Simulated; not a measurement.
# Al2Cl: one candidate of a structure search, part 2 of 2

Where does this trial cell of Al2Cl go when cell and atoms are let free?

DFT PBE, scalar-relativistic, plane waves, PAW.

### Step 4. Full relaxation

The end of the coarse run is made exact in the group found at a tolerance of 0.06 Å and reduced to its primitive cell.

input.yaml

```yaml
crystal:
  lattice:
    - [0.0, 3.4594934088, 3.4594934088]
    - [3.4594934088, 0.0, 3.4594934088]
    - [3.4594934088, 3.4594934088, 0.0]
  atoms:
    - { symbol: Al, position: [0.25, 0.25, 0.25] }
    - { symbol: Al, position: [0.75, 0.75, 0.75] }
    - { symbol: Cl, position: [0.0, 0.0, 0.0] }
basis:
  ecutwfc: 420
kpoints:
  mp_grid: { grid: [12, 12, 12] }
hamiltonian:
  xc: pbe
scf:
  occupations: { method: gaussian, width: 0.1 }
output:
  forces: true
  stress: true
  eigenvalues: true
  write_density: true
  write_potential: true
  elf: true
  volumetric_format: npy
relax:
  adjacent_minimum: "off"
  f_tol: 0.01
  max_steps: 80
  cell: { stress_tol: 0.05 }
```

Run with:

```console
dft run input.yaml --threads 1 --pin off --max-ram 2048MiB --backend cpu --events-out ev --progress --plain --runs-dir out
```

Log, shortened:

```text
Warning: RAYON_NUM_THREADS=1 ignored (pool sized by the plan → 1); use --threads N
[...]
Pseudopotentials: kind: paw
Pseudopotential: Al, paw, valence charge 3, recommended cutoff 420 eV (normal), Al.paw
Pseudopotential: Cl, paw, valence charge 7, recommended cutoff 420 eV (normal), Cl.paw
Functional definition: PBE
[...]
Crystal: 3 atoms, lattice volume = 82.807 Å³
Basis set: ecut = 420 eV, 1639 PW (Γ), exchange–correlation on 72×72×72 points (8 copies of the dense FFT grid, shifted against one another)
Bands: 11, of which v1, the nominal top of the filled ones, is band 7 counted from 1 (6 counted from 0)
Symmetry: 48 space group operations
Space group: Fm-3m (ITA 225), of the structure as read, at distance tolerance 4.4e-5 Å
k-points: 72 of 1728
[...]
SCF iter   1: F=—  HF=-2153.046503 eV  |F-HF|=—  |Δ(HF+E_count)|=         —  Δρ=3.78e-3  dr2=2.55e-2  ethr=1.77e-3  ⟨swp⟩=5.5  Hψ=5351  notcnv=0
[...]
       -0.000000       0.004407       0.000000
        0.000000       0.000000       0.004407
  P = ⅓ Tr σ = 0.0044 GPa (0.044 kbar)
--- Band table (eV; the first three rows and the last of 72) ---
  k-point 0: bands = ["-12.5529", "-1.8482", "-0.9091", "-0.9091", "-0.9091", "3.1231", "4.1670", "4.1670", "4.1670", "8.1665", "8.1665"]
[...]
--- Relaxed structure (3 steps of the walk, 3 accepted, 1 SCFs on fresh bases) ---
  F+E_penalty+E_count = -2153.04138888 eV   max|allowed force component| = 9.252e-17 eV/Å   (the final SCF, on the basis selected at the relaxed cell)
  cell:  # Å, volume = 83.9677 Å³
    - [1.0190744065791179e-34, 3.4755809062778447, 3.4755809062778447]
    - [3.4755809062778447, -2.547686016447794e-35, 3.4755809062778447]
    - [3.4755809062778447, 3.4755809062778447, -2.547686016447794e-35]
  atoms:
    - { symbol: Al, position: [0.24999999999999997, 0.24999999999999997, 0.24999999999999997] }
    - { symbol: Al, position: [0.7499999999999999, 0.7499999999999999, 0.7499999999999999] }
    - { symbol: Cl, position: [-1.2245657532402304e-34, 1.5338483428510225e-34, 3.91435777476159e-35] }
```

It took 19 s on 1 thread of Arm Neoverse V1, shared host; peak memory 0.38 GiB.

Relaxation path:

```csv
step,E - E(step 1) (eV/cell),largest force component (eV/Å),pressure (GPa),volume (Å³)
1,0.0000,0.0000,0.30,82.81
2,-0.0008,0.0000,0.13,83.46
3,-0.0010,0.0000,0.00,83.97
4,-0.0011,0.0000,0.00,83.97
```

Step 1 is the start. Step 4 repeats the geometry before it on a plane-wave basis chosen anew for that cell, so its energy need not be comparable with the rows above.

Lengths and angles in the start's conventional setting:

|  | before | after | change |
| --- | --- | --- | --- |
| a (Å) | 6.919 | 6.951 | +0.5 % |
| b (Å) | 6.919 | 6.951 | +0.5 % |
| c (Å) | 6.919 | 6.951 | +0.5 % |
| volume (Å³/atom) | 27.60 | 27.99 | +1.4 % |
| shortest distance (Å) | 2.996 | 3.010 | +0.5 % |
| space group (0.01 Å) | Fm-3m | Fm-3m | same |

The run keeps the 48 symmetry operations of the start, so it could not have lowered the symmetry.

The maps below are laid out on this run's own conventional cell (a, b, c = 6.951, 6.951, 6.951 Å).

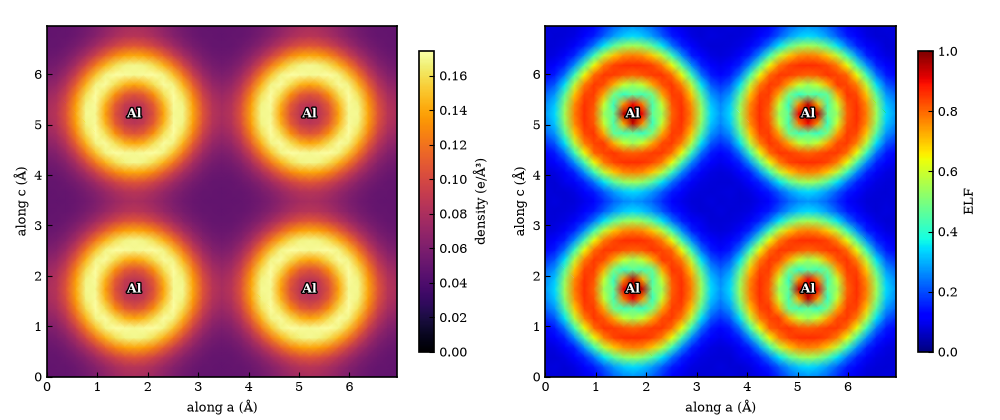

Density (left) and ELF (right) in a lattice plane of the grid's cell (edges 6.95 and 6.95 Å, at 0.250 of the third edge), which holds Al. Only atoms in the plane are labelled. Both are smooth fields of the valence electrons: close to the nuclei they are not physical.

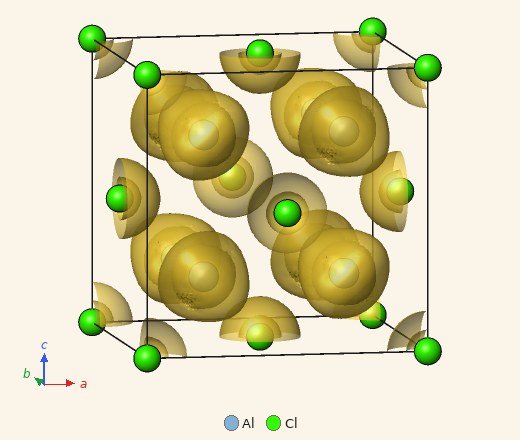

Surface of ELF = 0.81, drawn in one cell.

Outside the cores ELF peaks at 0.90 beside Al, off the lines to its neighbours, 1.0 Å from Al; 0.87 in the shell around Cl, 0.7 Å from Cl.

### Step 5. Outcome

The summary covers parts 1 to 2. Changes of volume or cell count from the first structure of part 1.

| quantity | value |
| --- | --- |
| symmetry at the end (tolerance 0.05 Å) | space group Fm-3m (No. 225) |
| conventional cell | a = 6.951 Å, b = 6.951 Å, c = 6.951 Å, α = 90.00°, β = 90.00°, γ = 90.00° |
| volume | 27.99 Å³/atom |
| energy over the elements (uncorrected; H, N, O, F and Cl as molecules) | +0.47 eV/atom |
| gap on the mesh | none (metal) |

The space group Fm-3m (No. 225) is kept, and the volume per atom grows by 61.5 % from the first guess. With a positive formation energy it can't be a ground state. No finished test with a distortion of lower symmetry is shown, so the end may be a saddle point. Spin polarisation is off in the runs that give these values; a magnetic solution could lie lower.
